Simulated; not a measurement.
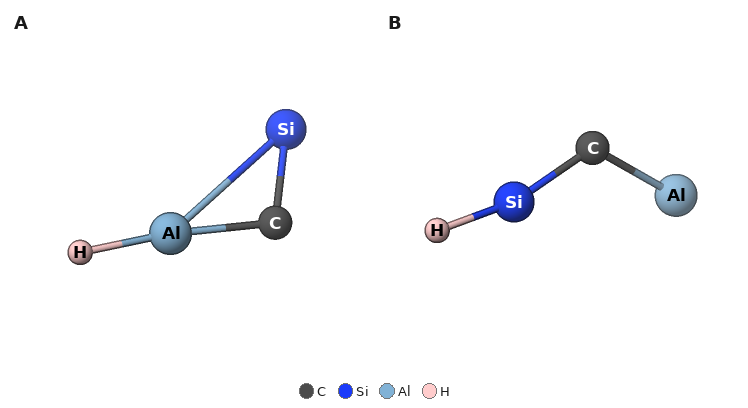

2 stationary structures of one formula. Geometries: PBE0-D4/def2-TZVP. Electronic energies: PBE0-D4/def2-TZVPP, without zero-point energy. No frequency run is at hand to confirm each as a minimum.

Rank them by energy, lowest first.

Answer. A is lowest (Cs); B lies 23.2 kcal/mol above it (Cs).

Give E(B) − E(A) in kcal/mol at these levels too: PBE0-D4/def2-TZVPP; RHF-CCSD(T) (frozen core)/def2-TZVPP; PBE-D4/def2-TZVPP; PBE0-D4/def2-TZVP; r2SCAN-D4/def2-TZVPP; B3LYP-D4/def2-TZVPP; ωB97M-V/def2-TZVPP.

```csv
level,E(B) − E(A) (kcal/mol)
PBE0-D4/def2-TZVPP,+23.2
RHF-CCSD(T) (frozen core)/def2-TZVPP,+21.1
PBE-D4/def2-TZVPP,+20.2
PBE0-D4/def2-TZVP,+23.2
r2SCAN-D4/def2-TZVPP,+23.9
B3LYP-D4/def2-TZVPP,+21.5
ωB97M-V/def2-TZVPP,+26.1
```

Cost: 14 timed runs behind this (inputs of 4 atoms) took 1.2 to 15 s of wall time each (median 3.6 s), on 2 threads of Arm Neoverse V1. The hosts were shared, and the program was a development build.
